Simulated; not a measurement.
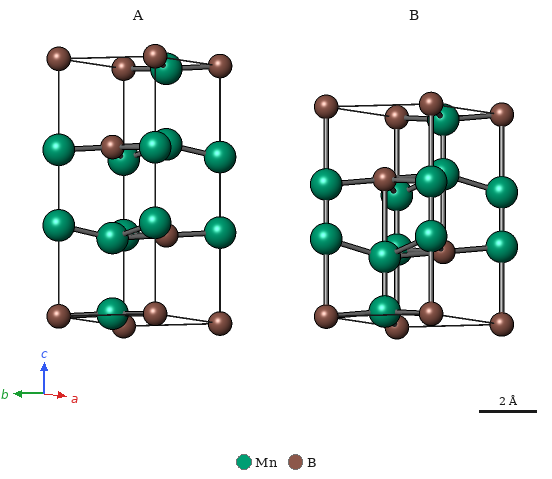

Two geometries of solid Mn$_{2}$B (a generated structure, set up in R-3m) (coarse preliminary run), drawn at one scale. One is the start of a relaxation, the other its converged end. A ball-and-stick model of the conventional cell (3 times the calculation's cell), seen from a free direction. Lengths and directions refer to the drawn axes.

All numbers below come from DFT PBE, scalar-relativistic, plane waves, PAW. Settings: plane-wave cutoff 420 eV; k-point mesh 6 × 6 × 6; occupations gaussian; smearing width 0.1 eV; collinear spin; cell and atoms relaxed; force threshold 0.04 eV/Å; at most 70 steps.

Q: Which geometry has the lower energy?

A: Structure B is the relaxed one. The largest moves relative to the cell, 0.13 Å, are those of Mn atoms. B stays in place. The volume changes by −3.4 %, with a = b 3.507 → 3.818 Å (+8.9 %), c 9.270 → 7.551 Å (−18.5 %). Some distances before and after: Mn–Mn 2.720 → 1.962 Å, B–Mn 3.275 → 2.794 Å, Mn–Mn 2.058 → 2.273 Å, B–Mn 2.033 → 2.222 Å. New bonds form: Mn–Mn (2.72 → 1.96 Å). Bond angles that change, for instance: Mn–Mn–B 164.4° → 158.7°, Mn–Mn–Mn 116.8° → 114.2°. The space group stays R-3m (No. 166). The energy falls by 494 meV per atom in 8 accepted moves (11 points after the start). Largest force component: 2.4 eV/Å at the start, 0.00011 eV/Å at the end. The pressure goes from 30.86 to 0.02 GPa. The line search rejected the trial step at point 5 of the run. At 2 points the geometry stayed and the basis and grid were re-selected for the new cell (energy shift of 2.0 meV per atom at most each time). The program noted that the starting moments weren't kept. The run may lie on a higher electronic state than the lowest, so the end point isn't shown to be the ground-state structure.

Time and hardware: the PBE cell relaxation behind this (3 atoms in its input) took 26 s of wall time on one thread of Intel Xeon 6975P-C (Granite Rapids), with a peak memory of 0.38 GiB. Launch command: `dft run input.yaml --threads 1 --pin off --max-ram 2560MiB --backend cpu --events-out ev --progress --plain --runs-dir out`. The host was shared with other jobs. The program was a development build.
